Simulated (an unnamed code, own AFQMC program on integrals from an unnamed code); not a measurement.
# The oxygen atom (triplet): AFQMC on the coupled-cluster ladder, 6-31G, part 2 of 2

unnamed code, Gaussian basis, and an in-house AFQMC program on its integrals; all values are calculated; 6-31G, frozen cores. Earlier steps stand in the parts before.

## Step 15: Phaseless AFQMC, single-determinant trial on UHF

It reads the integrals that the CCSD(T) run on this determinant wrote.

Launch:

```console
$ afqmc ham --method phaseless --trial hf --walkers 4000 --populations 20 --least-time 40 --time-step 0.005 --steps-per-block 20 --equilibration-blocks 112 --max-blocks 4000 --target-error 0.00045 --factor-cut 1e-05 --start spin_pure --seed 5532 --taylor-order 6
```

Log:

```text
orbitals 8  electrons 4 2  factors 30 of 35
reference energy -74.78030971 Eh
CCSD correlation -0.05785399 Eh in 8 cycles, weight of the determinant in the CISD state 0.9815
energy of the start -74.780454 Eh
 block  time / (1/Eh)  mean weight  energy / Eh
     1     0.100  1.0003  -74.797430
     2     0.200  1.0005  -74.808414
     3     0.300  1.0006  -74.816854
     4     0.400  1.0003  -74.822398
     5     0.500  1.0003  -74.827333
     6     0.600  1.0003  -74.831349
     7     0.700  1.0004  -74.832878
     8     0.800  1.0001  -74.834344
     9     0.900  1.0002  -74.836380
    10     1.000  1.0003  -74.837405
    13     1.300  1.0000  -74.838314
    17     1.700  1.0001  -74.839310
    21     2.100  1.0001  -74.837743
    25     2.500  1.0001  -74.839771
    29     2.900  0.9998  -74.840821
    33     3.300  1.0000  -74.836271
    37     3.700  1.0001  -74.839504
    41     4.100  1.0000  -74.838569
    45     4.500  0.9999  -74.841682
    49     4.900  0.9999  -74.839099
    53     5.300  0.9998  -74.837728
    57     5.700  1.0000  -74.837387
    61     6.100  1.0000  -74.838534
    65     6.500  0.9999  -74.838472
    69     6.900  1.0001  -74.837380
    73     7.300  1.0002  -74.837175
    77     7.700  1.0000  -74.838085
    81     8.100  0.9998  -74.838949
    85     8.500  0.9998  -74.835839
    89     8.900  1.0002  -74.840748
    93     9.300  0.9999  -74.837908
    97     9.700  1.0003  -74.836618
   101    10.100  0.9999  -74.836079
   105    10.500  0.9998  -74.836870
   109    10.900  1.0002  -74.839385
   113    11.300  0.9999  -74.837034
   117    11.700  1.0001  -74.838982
   121    12.100  1.0001  -74.838019
   125    12.500  1.0000  -74.836612
   129    12.900  1.0000  -74.838225
   133    13.300  1.0003  -74.836139
   137    13.700  1.0003  -74.838538
   141    14.100  1.0002  -74.833157
   145    14.500  1.0000  -74.836589
   149    14.900  1.0002  -74.837741
   153    15.300  0.9998  -74.837408
   157    15.700  0.9996  -74.838470
   161    16.100  1.0000  -74.837763
   165    16.500  1.0000  -74.834860
   169    16.900  1.0001  -74.838423
   173    17.300  1.0003  -74.834593
   177    17.700  1.0002  -74.836741
   181    18.100  1.0001  -74.838899
   185    18.500  0.9998  -74.838087
   189    18.900  1.0000  -74.836031
error from the spread of 20 populations
energy -74.837284 +/- 0.000303 Eh
```

Hardware: 1 × NVIDIA H100 80GB HBM3 with 2 threads of AMD EPYC 7R13 (Zen 3), shared host.

Energy -2036.4262 ± 0.0082 eV. Caveats: constraint bias not in the error.

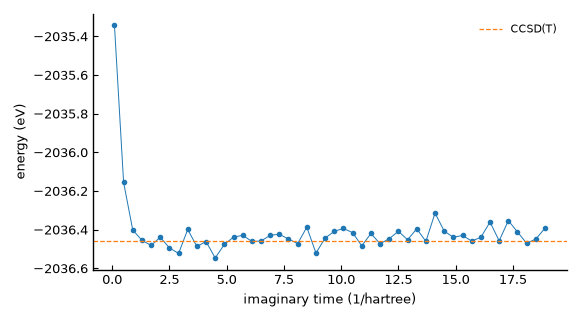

Block energies along the walk.

## Step 16: Free-projection AFQMC, CISD trial on UHF

It reads the integrals that the CCSD(T) run on this determinant wrote.

Launch:

```console
$ afqmc ham --method free --trial cisd --walkers 4000 --time-step 0.03 --max-blocks 4000 --target-error 0.00018 --factor-cut 1e-05 --seed 8659 --times 0,0.3,0.6,1.2,1.8,2.4,3.6,4.8,6 --taylor-order 8
```

Log:

```text
orbitals 8  electrons 4 2  factors 30 of 35
reference energy -74.78030971 Eh
CCSD correlation -0.05785399 Eh in 8 cycles, weight of the determinant in the CISD state 0.9815
repeat  energy at the last time / Eh  error
    10  -74.838594  0.000024
    20  -74.838606  0.000016
    30  -74.838605  0.000013
time / (1/Eh)  energy / Eh  error  mean overlap
  0.00  -74.838156  0.000004  1.0189
  0.30  -74.838475  0.000005  1.0203
  0.60  -74.838552  0.000008  1.0209
  1.20  -74.838589  0.000009  1.0208
  1.80  -74.838600  0.000007  1.0194
  2.40  -74.838599  0.000009  1.0188
  3.60  -74.838591  0.000011  1.0186
  4.80  -74.838584  0.000010  1.0195
  6.00  -74.838603  0.000012  1.0189
energy -74.838603 +/- 0.000012 Eh
```

Hardware: 1 × NVIDIA H100 80GB HBM3 with 2 threads of AMD EPYC 7R13 (Zen 3), shared host.

Energy -2036.4621 ± 0.0003 eV. Caveats: remainder of the start not in the error.

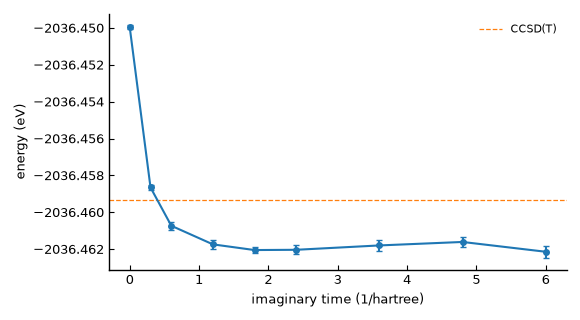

Energy against projection time, with error bars.

## Step 17: AFQMC on the ladder

The full CI on restricted orbitals is not used as the yardstick for these unrestricted rows.

On the UHF determinant, counted from CCSDTQ (a yardstick, not exact):

```
                                                              level  energy (eV)  from CCSDTQ (kcal/mol)  statistical error (kcal/mol)
                                                                 HF   -2034.8759                  +36.57                                    
                                                                MP2   -2036.2297                   +5.35                                    
                                                               CCSD   -2036.4502                   +0.27                                    
                                                            CCSD(T)   -2036.4593                   +0.06                                    
                                                           CCSDT(Q)   -2036.4618                    0.00                                    
                                                             CCSDTQ   -2036.4619                    0.00                                    
              Phaseless AFQMC, CISD trial, step 0.005, 4000 walkers   -2036.4621                   -0.01                          0.01
Phaseless AFQMC, single-determinant trial, step 0.005, 4000 walkers   -2036.4262                   +0.82                          0.19
         Free-projection AFQMC, CISD trial, step 0.03, 4000 walkers   -2036.4621                   -0.01                          0.01
```

The functionals' totals stand on their own zeros and serve differences with other points: PBE -2040.072 eV; r2SCAN -2041.415 eV; PBE0 -2040.378 eV; B3LYP -2042.441 eV; wB97M-V -2041.941 eV; B2PLYP -2040.511 eV.

## Step 18: What came out

What follows sums up all 2 parts.

| quantity | value |
| --- | --- |
| CCSD(T) on UHF from CCSDTQ | +0.06 kcal/mol |
| Phaseless AFQMC, CISD trial on UHF from CCSDTQ | -0.01 ± 0.01 kcal/mol |
| Phaseless AFQMC, single-determinant trial on UHF from CCSDTQ | +0.82 ± 0.19 kcal/mol |
| Free-projection AFQMC, CISD trial on UHF from CCSDTQ | -0.01 ± 0.01 kcal/mol |

**Reading.** On UHF the phaseless walk with the CISD trial lies -0.01 kcal/mol from CCSDTQ, within three error bars. A single-determinant trial moves the result by +0.83 kcal/mol. Free projection has no constraint; at the last time it gives -0.01 ± 0.01 kcal/mol, and from a start that isn't spin pure other spins can mix in. Error bars are statistical and leave out the constraint, the time step and what remains of the start.
